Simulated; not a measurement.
Al(100) / 6.0 Å vacuum / Al(100): transmission and channels, zone mean against energy.

Computed with an electronic-structure code: plane-wave DFT, PBE, PAW files; density and current solved under bias between two reservoirs (Landauer), atoms on ideal sites. Run with cutoff 420 eV, 7×7×1 k-mesh, Fermi-Dirac occupations, smearing width 0.1 eV, left face Al(100), right face Al(100), gap width 6 A, plane to plane. The program's warnings: xc potential rough in thin density.

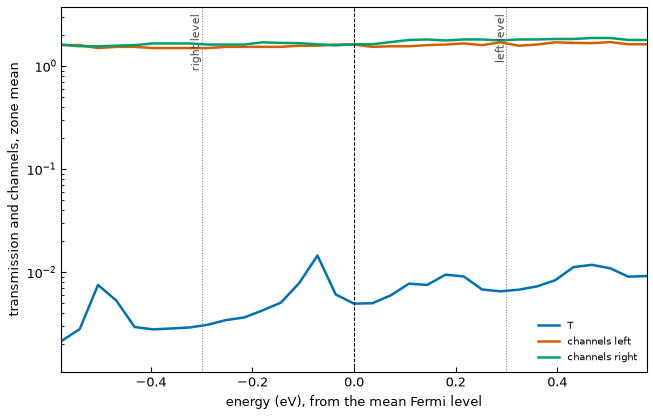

Transmission and channels, zone mean against energy.

Describe the result.

Where no state propagates through the middle region, electrons only tunnel, and the transmission drops by orders of magnitude. The transmission at the mean Fermi level comes to 0.00498 (T), 1.62 (channels left) and 1.63 (channels right). At the computed energies it stays below 0.01 (T) from -0.04 to 0.396 eV.

Bias 0.6 V. Table of transmission and channels, zone mean by energy, zero at the mean Fermi level:

```tsv
energy (eV)	T	channels left	channels right
-0.576	0.00216	1.60	1.62
-0.504	0.00755	1.49	1.56
-0.396	0.00280	1.49	1.66
-0.324	0.00292	1.49	1.66
-0.216	0.00366	1.54	1.62
-0.144	0.00509	1.54	1.68
-0.072	0.0146	1.58	1.63
-0.036	0.00611	1.62	1.59
0.000	0.00498	1.62	1.63
0.036	0.00502	1.54	1.63
0.144	0.00756	1.60	1.81
0.180	0.00950	1.62	1.77
0.216	0.00913	1.66	1.81
0.324	0.00679	1.58	1.81
0.396	0.00839	1.70	1.83
0.468	0.0118	1.67	1.87
0.504	0.0110	1.71	1.87
0.576	0.00922	1.63	1.79
```

Measured cost of a run of the study that this comes from (SCF and current under bias, PBE, Al, 24 atoms, k-mesh 7×7×1, cutoff 420 eV): 7 min on 8 threads of Arm Neoverse V1, shared host.

[Logs are printed without paths, hosts, clocks, repeated set-up lines and the standing remarks that a program may print on its own settings, such as how far it seeks lower states.]

[Hosts, paths, dates, database ids (printed as entryN), source tags and the programs' standing remarks are cut or masked in the printed files.]
